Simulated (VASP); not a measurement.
Si: molecular dynamics (part 1 of 7)

- system: Si (disordered cell, 24 atoms in the cell)
- method: Kohn-Sham DFT of a periodic cell, PBE, VASP PAW PBE potentials, recommended, no spin polarisation (VASP 6.6.1)

It belongs to a series of runs on one base structure; here: Langevin dynamics at 1000 K from the last frame before.

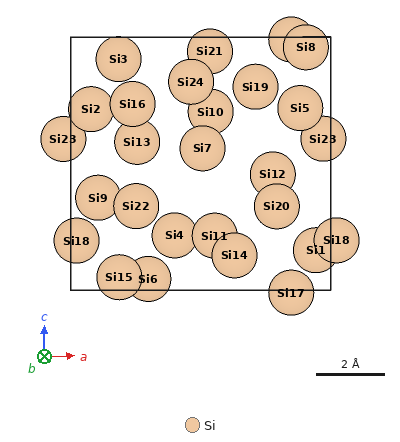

*The structure as given in the input (spheres-only view of the cell of the calculation, along the b axis; atoms are numbered from 1 in the order of the input).*

**INCAR**
```
SYSTEM = Si
PREC = Accurate
ENCUT = 520
EDIFF = 1E-5
ISMEAR = -1
SIGMA = 0.0862
LREAL = Auto
LASPH = .TRUE.
NELM = 100
ALGO = Fast
ISIF = 2
LWAVE = .FALSE.
LCHARG = .FALSE.
GGA = PE
NBANDS = 66
ISYM = 0
IBRION = 0
NSW = 40
POTIM = 3.0
TEBEG = 1000.0
TEEND = 1000.0
NELMIN = 4
RANDOM_SEED = 93919 0 0
MDALGO = 3
LANGEVIN_GAMMA = 30
```

**KPOINTS**
```
Automatic mesh
0
Gamma
  1 1 1
  0.25 0.25 0.25
```

**POSCAR**
```
Si
1.0
    7.7190500000     -0.0443600000      0.0013740000
   -0.0443600000      7.7822710000      0.2647900000
    0.0013740000      0.2647900000      7.5276290000
Si
24
Direct
    0.9432285249      0.8331974919      0.1577947235
    0.0785813304      0.3876141946      0.7158012488
    0.1843465835      0.7651053049      0.9135389241
    0.3998193646      0.9294034903      0.2168395192
    0.8830155457      0.6612857147      0.7194559274
    0.2987745631      0.5000000732      0.0450695549
    0.5073114270      0.1872641184      0.5606884671
    0.9045606302      0.2643451326      0.9594629269
    0.1056430632      0.7310966012      0.3660352162
    0.5384817049      0.6240650350      0.7055673336
    0.5540440469      0.6007463666      0.2157627123
    0.7774933573      0.4100474469      0.4574155099
    0.2558157057      0.6047047975      0.5866385526
    0.6301086110      0.2553245020      0.1377096790
    0.1872223465      0.1283880851      0.0518093832
    0.2383091310      0.0255571413      0.7362423503
    0.8483978999      0.5635473480      0.9903955843
    0.0227703403      0.4480294632      0.1967799743
    0.7109376808      0.0583694586      0.8038634196
    0.7930109992      0.0924626913      0.3313387468
    0.5359512382      0.8128458371      0.9434169585
    0.2522095391      0.2527625749      0.3328146801
    0.9721204514      0.9518801775      0.5982322046
    0.4632415560      0.3243124534      0.8237606372
```

Hardware: 1 thread of Intel Xeon (Sapphire Rapids), 176 GiB of memory available, shared host.

Run as:
```bash
cat potpaw_PBE.64/Si/POTCAR > POTCAR
mpirun -np 1 vasp_std > vasp.out
```

**OSZICAR**
```
N       E                     dE             d eps       ncg     rms          rms(c)
DAV:   1     0.230304751480E+03    0.23030E+03   -0.37120E+04   132   0.122E+03
DAV:   2    -0.930236365562E+02   -0.32333E+03   -0.30709E+03   158   0.171E+02
DAV:   3    -0.115246548081E+03   -0.22223E+02   -0.21226E+02   168   0.384E+01
DAV:   4    -0.115872815589E+03   -0.62627E+00   -0.61468E+00   160   0.737E+00
DAV:   5    -0.115893048752E+03   -0.20233E-01   -0.20198E-01   160   0.132E+00    0.135E+01
RMM:   6    -0.114461211609E+03    0.14318E+01   -0.29279E+00   132   0.287E+00    0.774E+00
RMM:   7    -0.114226235159E+03    0.23498E+00   -0.93525E-01   133   0.228E+00    0.300E+00
RMM:   8    -0.114218052586E+03    0.81826E-02   -0.34158E-01   142   0.142E+00    0.540E-01
RMM:   9    -0.114213651431E+03    0.44012E-02   -0.43975E-02   135   0.698E-01    0.306E-01
RMM:  10    -0.114214118939E+03   -0.46751E-03   -0.13116E-02   142   0.365E-01    0.164E-01
RMM:  11    -0.114214381136E+03   -0.26220E-03   -0.28114E-03   155   0.165E-01    0.998E-02
RMM:  12    -0.114214439322E+03   -0.58186E-04   -0.43813E-04   146   0.655E-02    0.198E-02
RMM:  13    -0.114214441504E+03   -0.21824E-05   -0.11019E-04   135   0.308E-02    0.147E-02
RMM:  14    -0.114214442703E+03   -0.11984E-05   -0.19295E-05    89   0.133E-02
      1 T=   952. E= -.11126172E+03 F= -.11421444E+03 E0= -.11401890E+03  EK= 0.29527E+01 SP= 0.00E+00 SK= 0.00E+00
       N       E                     dE             d eps       ncg     rms          rms(c)
DAV:   1    -0.114479446329E+03   -0.26500E+00   -0.40211E+00   152   0.604E+00    0.800E-01
RMM:   2    -0.114493316212E+03   -0.13870E-01   -0.21172E-01   132   0.153E+00    0.313E-01
RMM:   3    -0.114494927110E+03   -0.16109E-02   -0.32068E-02   141   0.668E-01    0.174E-01
RMM:   4    -0.114495075359E+03   -0.14825E-03   -0.63888E-03   152   0.295E-01    0.117E-01
RMM:   5    -0.114495091371E+03   -0.16012E-04   -0.96381E-04   141   0.113E-01    0.338E-02
RMM:   6    -0.114495118569E+03   -0.27198E-04   -0.29057E-04   146   0.569E-02    0.101E-02
RMM:   7    -0.114495121483E+03   -0.29141E-05   -0.41758E-05   106   0.222E-02
      2 T=   962. E= -.11151083E+03 F= -.11449512E+03 E0= -.11430942E+03  EK= 0.29843E+01 SP= 0.00E+00 SK= 0.00E+00
       N       E                     dE             d eps       ncg     rms          rms(c)
DAV:   1    -0.114894790418E+03   -0.39967E+00   -0.10800E+00   152   0.351E+00    0.574E-01
RMM:   2    -0.114904738513E+03   -0.99481E-02   -0.12810E-01   132   0.115E+00    0.176E-01
RMM:   3    -0.114905799633E+03   -0.10611E-02   -0.14891E-02   138   0.470E-01    0.148E-01
RMM:   4    -0.114905967667E+03   -0.16803E-03   -0.31261E-03   150   0.202E-01    0.115E-01
RMM:   5    -0.114905965853E+03    0.18140E-05   -0.52788E-04   136   0.845E-02    0.126E-02
RMM:   6    -0.114905976794E+03   -0.10941E-04   -0.16709E-04   143   0.433E-02    0.706E-03
RMM:   7    -0.114905978187E+03   -0.13932E-05   -0.28812E-05    91   0.184E-02
      3 T=  1152. E= -.11133277E+03 F= -.11490598E+03 E0= -.11472986E+03  EK= 0.35732E+01 SP= 0.00E+00 SK= 0.00E+00
       N       E                     dE             d eps       ncg     rms          rms(c)
DAV:   1    -0.115362291789E+03   -0.45631E+00   -0.91096E-01   160   0.366E+00    0.551E-01
RMM:   2    -0.115377045689E+03   -0.14754E-01   -0.15769E-01   132   0.124E+00    0.160E-01
RMM:   3    -0.115378363116E+03   -0.13174E-02   -0.16535E-02   137   0.501E-01    0.148E-01
RMM:   4    -0.115378438618E+03   -0.75502E-04   -0.32029E-03   148   0.215E-01    0.109E-01
RMM:   5    -0.115378403005E+03    0.35613E-04   -0.63955E-04   137   0.917E-02    0.239E-02
RMM:   6    -0.115378419815E+03   -0.16810E-04   -0.19438E-04   143   0.463E-02    0.843E-03
RMM:   7    -0.115378421245E+03   -0.14306E-05   -0.37781E-05   100   0.203E-02
      4 T=  1399. E= -.11103913E+03 F= -.11537842E+03 E0= -.11521204E+03  EK= 0.43393E+01 SP= 0.00E+00 SK= 0.00E+00
       N       E                     dE             d eps       ncg     rms          rms(c)
DAV:   1    -0.115712893065E+03   -0.33447E+00   -0.69571E-01   144   0.364E+00    0.550E-01
RMM:   2    -0.115727341603E+03   -0.14449E-01   -0.15778E-01   132   0.123E+00    0.144E-01
RMM:   3    -0.115728805129E+03   -0.14635E-02   -0.16893E-02   138   0.503E-01    0.143E-01
RMM:   4    -0.115728992967E+03   -0.18784E-03   -0.35867E-03   151   0.219E-01    0.124E-01
RMM:   5    -0.115728946346E+03    0.46621E-04   -0.57583E-04   134   0.914E-02    0.351E-02
RMM:   6    -0.115728962680E+03   -0.16334E-04   -0.22041E-04   137   0.501E-02    0.136E-02
RMM:   7    -0.115728961992E+03    0.68747E-06   -0.48189E-05   114   0.232E-02
      5 T=  1458. E= -.11120508E+03 F= -.11572896E+03 E0= -.11556968E+03  EK= 0.45239E+01 SP= 0.00E+00 SK= 0.00E+00
       N       E                     dE             d eps       ncg     rms          rms(c)
DAV:   1    -0.115968978813E+03   -0.24002E+00   -0.97337E-01   152   0.404E+00    0.619E-01
RMM:   2    -0.115985901154E+03   -0.16922E-01   -0.19059E-01   132   0.137E+00    0.182E-01
RMM:   3    -0.115987488427E+03   -0.15873E-02   -0.20199E-02   137   0.553E-01    0.171E-01
RMM:   4    -0.115987671509E+03   -0.18308E-03   -0.40494E-03   148   0.236E-01    0.131E-01
RMM:   5    -0.115987638800E+03    0.32709E-04   -0.72501E-04   134   0.101E-01    0.316E-02
RMM:   6    -0.115987661754E+03   -0.22954E-04   -0.26323E-04   140   0.544E-02    0.112E-02
RMM:   7    -0.115987662079E+03   -0.32493E-06   -0.48229E-05   114   0.238E-02
      6 T=  1540. E= -.11120951E+03 F= -.11598766E+03 E0= -.11583441E+03  EK= 0.47782E+01 SP= 0.00E+00 SK= 0.00E+00
       N       E                     dE             d eps       ncg     rms          rms(c)
DAV:   1    -0.116057757370E+03   -0.70096E-01   -0.74137E-01   152   0.392E+00    0.603E-01
RMM:   2    -0.116074534535E+03   -0.16777E-01   -0.18022E-01   132   0.133E+00    0.155E-01
RMM:   3    -0.116075985491E+03   -0.14510E-02   -0.17134E-02   135   0.521E-01    0.156E-01
RMM:   4    -0.116076198491E+03   -0.21300E-03   -0.38051E-03   149   0.228E-01    0.131E-01
RMM:   5    -0.116076167390E+03    0.31100E-04   -0.62618E-04   135   0.964E-02    0.328E-02
RMM:   6    -0.116076185077E+03   -0.17686E-04   -0.22039E-04   136   0.521E-02    0.122E-02
RMM:   7    -0.116076186572E+03   -0.14953E-05   -0.52821E-05   115   0.243E-02
      7 T=  1551. E= -.11126309E+03 F= -.11607619E+03 E0= -.11592726E+03  EK= 0.48131E+01 SP= 0.00E+00 SK= 0.00E+00
       N       E                     dE             d eps       ncg     rms          rms(c)
DAV:   1    -0.116022467878E+03    0.53717E-01   -0.50075E-01   152   0.353E+00    0.541E-01
RMM:   2    -0.116036307075E+03   -0.13839E-01   -0.14801E-01   132   0.120E+00    0.141E-01
RMM:   3    -0.116037477723E+03   -0.11706E-02   -0.13784E-02   135   0.467E-01    0.150E-01
RMM:   4    -0.116037613829E+03   -0.13611E-03   -0.28565E-03   148   0.198E-01    0.127E-01
RMM:   5    -0.116037561219E+03    0.52610E-04   -0.51958E-04   134   0.850E-02    0.321E-02
RMM:   6    -0.116037574069E+03   -0.12850E-04   -0.18439E-04   135   0.461E-02    0.122E-02
RMM:   7    -0.116037573455E+03    0.61422E-06   -0.38373E-05   102   0.212E-02
      8 T=  1409. E= -.11166706E+03 F= -.11603757E+03 E0= -.11589418E+03  EK= 0.43705E+01 SP= 0.00E+00 SK= 0.00E+00
       N       E                     dE             d eps       ncg     rms          rms(c)
DAV:   1    -0.115880729927E+03    0.15684E+00   -0.42354E-01   144   0.330E+00    0.535E-01
RMM:   2    -0.115892985415E+03   -0.12255E-01   -0.12949E-01   132   0.112E+00    0.127E-01
RMM:   3    -0.115893986928E+03   -0.10015E-02   -0.12037E-02   136   0.437E-01    0.141E-01
RMM:   4    -0.115894119417E+03   -0.13249E-03   -0.24881E-03   146   0.187E-01    0.118E-01
RMM:   5    -0.115894087436E+03    0.31981E-04   -0.47078E-04   133   0.830E-02    0.257E-02
RMM:   6    -0.115894099913E+03   -0.12477E-04   -0.16244E-04   136   0.452E-02    0.108E-02
RMM:   7    -0.115894100621E+03   -0.70833E-06   -0.37277E-05   100   0.207E-02
      9 T=  1170. E= -.11226468E+03 F= -.11589410E+03 E0= -.11575640E+03  EK= 0.36294E+01 SP= 0.00E+00 SK= 0.00E+00
       N       E                     dE             d eps       ncg     rms          rms(c)
DAV:   1    -0.115757110128E+03    0.13699E+00   -0.65577E-01   152   0.345E+00    0.516E-01
RMM:   2    -0.115769648109E+03   -0.12538E-01   -0.13888E-01   132   0.116E+00    0.149E-01
RMM:   3    -0.115770738233E+03   -0.10901E-02   -0.13948E-02   136   0.466E-01    0.146E-01
RMM:   4    -0.115770839418E+03   -0.10119E-03   -0.28074E-03   147   0.200E-01    0.107E-01
RMM:   5    -0.115770814310E+03    0.25108E-04   -0.54301E-04   134   0.882E-02    0.199E-02
RMM:   6    -0.115770828048E+03   -0.13738E-04   -0.16758E-04   141   0.454E-02    0.893E-03
RMM:   7    -0.115770828996E+03   -0.94717E-06   -0.27638E-05    89   0.180E-02
     10 T=  1016. E= -.11261812E+03 F= -.11577083E+03 E0= -.11563742E+03  EK= 0.31527E+01 SP= 0.00E+00 SK= 0.00E+00
       N       E                     dE             d eps       ncg     rms          rms(c)
DAV:   1    -0.115600572854E+03    0.17026E+00   -0.70008E-01   132   0.334E+00    0.519E-01
RMM:   2    -0.115612824292E+03   -0.12251E-01   -0.13374E-01   132   0.114E+00    0.155E-01
RMM:   3    -0.115613861047E+03   -0.10368E-02   -0.13427E-02   136   0.458E-01    0.154E-01
RMM:   4    -0.115613943776E+03   -0.82729E-04   -0.26447E-03   146   0.197E-01    0.118E-01
RMM:   5    -0.115613916092E+03    0.27684E-04   -0.51068E-04   136   0.841E-02    0.202E-02
RMM:   6    -0.115613928039E+03   -0.11947E-04   -0.15223E-04   137   0.438E-02    0.842E-03
RMM:   7    -0.115613929165E+03   -0.11255E-05   -0.30982E-05    93   0.192E-02
     11 T=  1007. E= -.11248928E+03 F= -.11561393E+03 E0= -.11548604E+03  EK= 0.31246E+01 SP= 0.00E+00 SK= 0.00E+00
       N       E                     dE             d eps       ncg     rms          rms(c)
DAV:   1    -0.115434474127E+03    0.17945E+00   -0.83294E-01   144   0.349E+00    0.530E-01
RMM:   2    -0.115446615590E+03   -0.12141E-01   -0.13912E-01   132   0.118E+00    0.157E-01
RMM:   3    -0.115447685683E+03   -0.10701E-02   -0.14103E-02   136   0.475E-01    0.145E-01
RMM:   4    -0.115447778470E+03   -0.92787E-04   -0.28535E-03   146   0.204E-01    0.110E-01
RMM:   5    -0.115447746683E+03    0.31787E-04   -0.59391E-04   135   0.899E-02    0.178E-02
RMM:   6    -0.115447759384E+03   -0.12701E-04   -0.16713E-04   140   0.456E-02    0.846E-03
RMM:   7    -0.115447759960E+03   -0.57581E-06   -0.34551E-05    94   0.200E-02
     12 T=  1070. E= -.11212841E+03 F= -.11544776E+03 E0= -.11532422E+03  EK= 0.33194E+01 SP= 0.00E+00 SK= 0.00E+00
       N       E                     dE             d eps       ncg     rms          rms(c)
DAV:   1    -0.115291903269E+03    0.15586E+00   -0.55759E-01   160   0.319E+00    0.501E-01
RMM:   2    -0.115303102597E+03   -0.11199E-01   -0.12070E-01   132   0.109E+00    0.139E-01
RMM:   3    -0.115304010700E+03   -0.90810E-03   -0.11720E-02   136   0.435E-01    0.138E-01
RMM:   4    -0.115304091282E+03   -0.80582E-04   -0.24187E-03   145   0.188E-01    0.106E-01
RMM:   5    -0.115304065344E+03    0.25939E-04   -0.48084E-04   134   0.826E-02    0.199E-02
RMM:   6    -0.115304079229E+03   -0.13885E-04   -0.16402E-04   140   0.441E-02    0.858E-03
RMM:   7    -0.115304079812E+03   -0.58395E-06   -0.32746E-05    94   0.193E-02
     13 T=  1003. E= -.11219144E+03 F= -.11530408E+03 E0= -.11518516E+03  EK= 0.31126E+01 SP= 0.00E+00 SK= 0.00E+00
       N       E                     dE             d eps       ncg     rms          rms(c)
DAV:   1    -0.115199504923E+03    0.10457E+00   -0.75323E-01   136   0.325E+00    0.497E-01
RMM:   2    -0.115209646941E+03   -0.10142E-01   -0.11599E-01   132   0.107E+00    0.145E-01
RMM:   3    -0.115210672550E+03   -0.10256E-02   -0.12488E-02   137   0.439E-01    0.141E-01
RMM:   4    -0.115210785328E+03   -0.11278E-03   -0.25143E-03   146   0.189E-01    0.120E-01
RMM:   5    -0.115210745742E+03    0.39586E-04   -0.50606E-04   133   0.832E-02    0.169E-02
RMM:   6    -0.115210759100E+03   -0.13357E-04   -0.16200E-04   141   0.437E-02    0.111E-02
RMM:   7    -0.115210758696E+03    0.40337E-06   -0.33014E-05    94   0.192E-02
     14 T=   972. E= -.11219466E+03 F= -.11521076E+03 E0= -.11509219E+03  EK= 0.30161E+01 SP= 0.00E+00 SK= 0.00E+00
       N       E                     dE             d eps       ncg     rms          rms(c)
DAV:   1    -0.115190882687E+03    0.19876E-01   -0.60125E-01   152   0.313E+00    0.484E-01
RMM:   2    -0.115200742802E+03   -0.98601E-02   -0.11139E-01   132   0.105E+00    0.143E-01
RMM:   3    -0.115201592626E+03   -0.84982E-03   -0.11538E-02   135   0.427E-01    0.129E-01
RMM:   4    -0.115201693257E+03   -0.10063E-03   -0.25340E-03   146   0.188E-01    0.979E-02
RMM:   5    -0.115201681289E+03    0.11968E-04   -0.44673E-04   139   0.790E-02    0.216E-02
RMM:   6    -0.115201690750E+03   -0.94610E-05   -0.12445E-04   136   0.394E-02    0.710E-03
RMM:   7    -0.115201691796E+03   -0.10458E-05   -0.23874E-05    89   0.168E-02
     15 T=  1041. E= -.11197256E+03 F= -.11520169E+03 E0= -.11508351E+03  EK= 0.32291E+01 SP= 0.00E+00 SK= 0.00E+00
       N       E                     dE             d eps       ncg     rms          rms(c)
DAV:   1    -0.115267358701E+03   -0.65668E-01   -0.88149E-01   136   0.345E+00    0.527E-01
RMM:   2    -0.115278478497E+03   -0.11120E-01   -0.12354E-01   132   0.112E+00    0.157E-01
RMM:   3    -0.115279583650E+03   -0.11052E-02   -0.13720E-02   137   0.458E-01    0.157E-01
RMM:   4    -0.115279693529E+03   -0.10988E-03   -0.27170E-03   146   0.197E-01    0.117E-01
RMM:   5    -0.115279677212E+03    0.16316E-04   -0.54018E-04   134   0.880E-02    0.172E-02
RMM:   6    -0.115279691356E+03   -0.14143E-04   -0.16718E-04   143   0.450E-02    0.856E-03
RMM:   7    -0.115279692057E+03   -0.70123E-06   -0.28930E-05    93   0.184E-02
     16 T=  1158. E= -.11168591E+03 F= -.11527969E+03 E0= -.11515860E+03  EK= 0.35938E+01 SP= 0.00E+00 SK= 0.00E+00
       N       E                     dE             d eps       ncg     rms          rms(c)
DAV:   1    -0.115425851571E+03   -0.14616E+00   -0.66503E-01   160   0.333E+00    0.533E-01
RMM:   2    -0.115437359745E+03   -0.11508E-01   -0.12593E-01   132   0.112E+00    0.152E-01
RMM:   3    -0.115438378306E+03   -0.10186E-02   -0.13853E-02   136   0.457E-01    0.144E-01
RMM:   4    -0.115438450036E+03   -0.71730E-04   -0.27567E-03   144   0.199E-01    0.108E-01
RMM:   5    -0.115438425543E+03    0.24493E-04   -0.58737E-04   137   0.894E-02    0.212E-02
RMM:   6    -0.115438440749E+03   -0.15206E-04   -0.19175E-04   143   0.463E-02    0.826E-03
RMM:   7    -0.115438442017E+03   -0.12679E-05   -0.34846E-05    94   0.199E-02
     17 T=  1165. E= -.11182511E+03 F= -.11543844E+03 E0= -.11531820E+03  EK= 0.36133E+01 SP= 0.00E+00 SK= 0.00E+00
       N       E                     dE             d eps       ncg     rms          rms(c)
DAV:   1    -0.115545675560E+03   -0.10723E+00   -0.55488E-01   144   0.315E+00    0.512E-01
RMM:   2    -0.115556560267E+03   -0.10885E-01   -0.11667E-01   132   0.107E+00    0.148E-01
RMM:   3    -0.115557554519E+03   -0.99425E-03   -0.13060E-02   137   0.436E-01    0.137E-01
RMM:   4    -0.115557628527E+03   -0.74008E-04   -0.25518E-03   145   0.190E-01    0.101E-01
RMM:   5    -0.115557614645E+03    0.13882E-04   -0.52802E-04   137   0.846E-02    0.236E-02
RMM:   6    -0.115557629800E+03   -0.15155E-04   -0.17235E-04   142   0.440E-02    0.782E-03
RMM:   7    -0.115557631388E+03   -0.15883E-05   -0.34403E-05    96   0.197E-02
     18 T=  1110. E= -.11211274E+03 F= -.11555763E+03 E0= -.11543782E+03  EK= 0.34449E+01 SP= 0.00E+00 SK= 0.00E+00
       N       E                     dE             d eps       ncg     rms          rms(c)
DAV:   1    -0.115654529757E+03   -0.96900E-01   -0.85075E-01   160   0.358E+00    0.557E-01
RMM:   2    -0.115668062008E+03   -0.13532E-01   -0.14553E-01   132   0.119E+00    0.166E-01
RMM:   3    -0.115669415587E+03   -0.13536E-02   -0.16973E-02   138   0.496E-01    0.152E-01
RMM:   4    -0.115669433354E+03   -0.17766E-04   -0.29860E-03   143   0.213E-01    0.109E-01
RMM:   5    -0.115669401919E+03    0.31435E-04   -0.69196E-04   135   0.960E-02    0.204E-02
RMM:   6    -0.115669424091E+03   -0.22173E-04   -0.22840E-04   148   0.505E-02    0.907E-03
RMM:   7    -0.115669425113E+03   -0.10219E-05   -0.37563E-05    99   0.207E-02
     19 T=  1050. E= -.11241307E+03 F= -.11566943E+03 E0= -.11555284E+03  EK= 0.32564E+01 SP= 0.00E+00 SK= 0.00E+00
       N       E                     dE             d eps       ncg     rms          rms(c)
DAV:   1    -0.115698321339E+03   -0.28897E-01   -0.58794E-01   160   0.309E+00    0.483E-01
RMM:   2    -0.115708295038E+03   -0.99737E-02   -0.10979E-01   132   0.105E+00    0.137E-01
RMM:   3    -0.115709127498E+03   -0.83246E-03   -0.11436E-02   134   0.425E-01    0.135E-01
RMM:   4    -0.115709223980E+03   -0.96482E-04   -0.23659E-03   142   0.184E-01    0.101E-01
```

Run time: the PBE dynamics run behind this (24 atoms in its input) took 23 min of wall time on one MPI rank of Intel Xeon Platinum 8488C (Sapphire Rapids). The machine was shared with other jobs, which can slow a run.
